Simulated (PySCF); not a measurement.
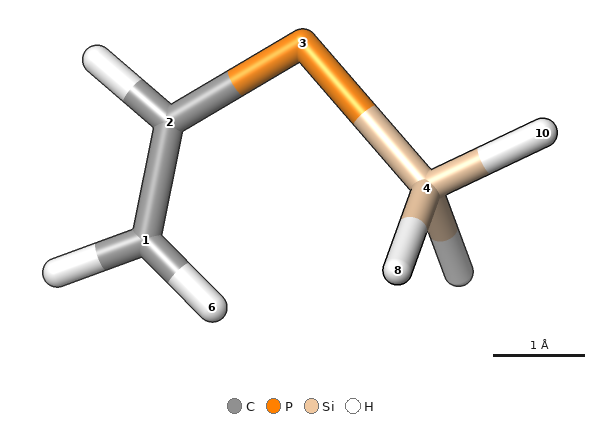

Fig. 1: The structure (stick view, seen at a tilt; atoms are numbered from 1 in the order of the input). Bond lengths as drawn: C–C 1.34 Å, C–H 1.08 to 1.09 Å, C–P 1.77 Å, H–Si 1.47 to 1.48 Å and P–Si 2.16 Å.

**NMR shielding calculation of C₂H₆PSi (charge −1)**

The run: NMR shielding calculation of C₂H₆PSi, charge −1. Method and program: common gauge origin PBE0/pcSseg-1 NMR shielding, non-relativistic, gas phase (PySCF 2.14.0).

Some settings of this run were made unusual or wrong on purpose. The geometry comes from this level: GFN2-xTB. Figures and captions count atoms from 1; the log counts them from 0 in places.

What the program printed:
```
final grid: 78504 points
cycle   1  E = -396.0063670512  dE =  1.911e+02  |g| = 1.748e+01  |ddm| = 1.871e+02
cycle   2  E = -559.0171932082  dE = -1.630e+02  |g| = 2.913e+01  |ddm| = 1.876e+02
cycle   3  E = -635.9057368415  dE = -7.689e+01  |g| = 1.961e+01  |ddm| = 8.262e+00
cycle   4  E = -660.3379141829  dE = -2.443e+01  |g| = 1.430e+01  |ddm| = 6.572e+00
cycle   5  E = -693.4257789915  dE = -3.309e+01  |g| = 8.329e+00  |ddm| = 8.831e+00
cycle   6  E = -703.7068417721  dE = -1.028e+01  |g| = 4.750e+00  |ddm| = 8.949e+00
cycle   7  E = -705.1422381704  dE = -1.435e+00  |g| = 4.119e+00  |ddm| = 1.137e+01
cycle   8  E = -709.7298972602  dE = -4.588e+00  |g| = 1.210e+00  |ddm| = 9.365e+00
cycle   9  E = -710.0300339342  dE = -3.001e-01  |g| = 8.442e-01  |ddm| = 4.122e+00
cycle  10  E = -710.2738005836  dE = -2.438e-01  |g| = 1.309e-01  |ddm| = 1.596e+00
cycle  11  E = -710.2780825151  dE = -4.282e-03  |g| = 3.745e-02  |ddm| = 2.341e-01
cycle  12  E = -710.2784496184  dE = -3.671e-04  |g| = 1.419e-02  |ddm| = 7.357e-02
cycle  13  E = -710.2785067731  dE = -5.715e-05  |g| = 4.893e-03  |ddm| = 2.570e-02
cycle  14  E = -710.2785142019  dE = -7.429e-06  |g| = 7.249e-04  |ddm| = 8.570e-03
cycle  15  E = -710.2785143950  dE = -1.931e-07  |g| = 1.228e-04  |ddm| = 1.616e-03
cycle  16  E = -710.2785144004  dE = -5.387e-09  |g| = 4.405e-05  |ddm| = 3.124e-04
cycle  17  E = -710.2785144009  dE = -4.677e-10  |g| = 1.946e-05  |ddm| = 6.999e-05
converged SCF energy = -710.2785144009

GIAO shielding tensors (ppm)
atom      isotropic    diamagn.    paramagn.     s11        s22        s33       span
  0 C      187.809     454.400    -266.591   -201.077    271.760    492.743    693.820
  1 C      337.462     824.700    -487.238   -143.108    426.965    728.530    871.638
  2 P      549.750    1182.423    -632.673    228.885    694.739    725.625    496.740
  3 Si     344.623     603.317    -258.694    179.197    253.283    601.389    422.192
  4 H      145.226     473.087    -327.860   -141.112    201.159    375.632    516.744
  5 H       15.970    -331.333     347.303   -274.298     13.845    308.364    582.662
  6 H      299.536     859.586    -560.050    -84.875    452.218    531.266    616.141
  7 H     -539.861   -1108.773     568.913   -966.309   -819.339    166.065   1132.374
  8 H      279.585     499.403    -219.817   -317.097    392.498    763.355   1080.452
  9 H     -354.761    -701.754     346.993   -817.776   -561.561    315.055   1132.832
```

This output came from the following input.

Input:
```
{"job": {"kind": "nmr", "xc": "PBE0", "basis": "pcSseg-1", "pop": true, "scf": {"guess": "1e", "max_cycle": 64}, "gauge": [10, 10, 10]}, "charge": -1, "multiplicity": 1}
C      1.595270    -0.447825     0.073801
C      1.237945     0.735272    -0.438953
P     -0.349187     1.482457    -0.649781
Si    -1.686599    -0.020429     0.145094
H      2.635743    -0.745829     0.119390
H      0.876641    -1.150724     0.460787
H      2.027365     1.389737    -0.806995
H     -1.704347    -1.349579    -0.508074
H     -1.561285    -0.370584     1.578541
H     -3.062662     0.482159     0.003662
```

The first line tells a small driver script what to run in PySCF; the rest is the geometry in Å.

Launch command:
```bash
OMP_NUM_THREADS=1 python <driver script> task.json out
```

Outcome:

- outcome: converged
- total energy: −710.278514 hartree
- HOMO: 0.10 eV
- LUMO: 4.99 eV
- isotropic shielding, C: 187.8 to 337.5 ppm
- isotropic shielding, P: 549.7 ppm
- isotropic shielding, Si: 344.6 ppm
- isotropic shielding, H: −539.9 to 299.5 ppm
- hardware: 1 CPU thread, shared host
- wall time: 12 s
- peak memory: 0.51 GiB

Diagnosis:

Some settings of this run were drawn to be unusual or wrong; see gauge = [10, 10, 10]. It converged; results that depend on the unusual settings are not reference values. The highest filled orbital lies above zero: either the extra electron isn't bound at this level, or the self-interaction error of the functional lifts the level.

Hardware: one thread of Arm Neoverse N1. The machine was shared with other jobs.
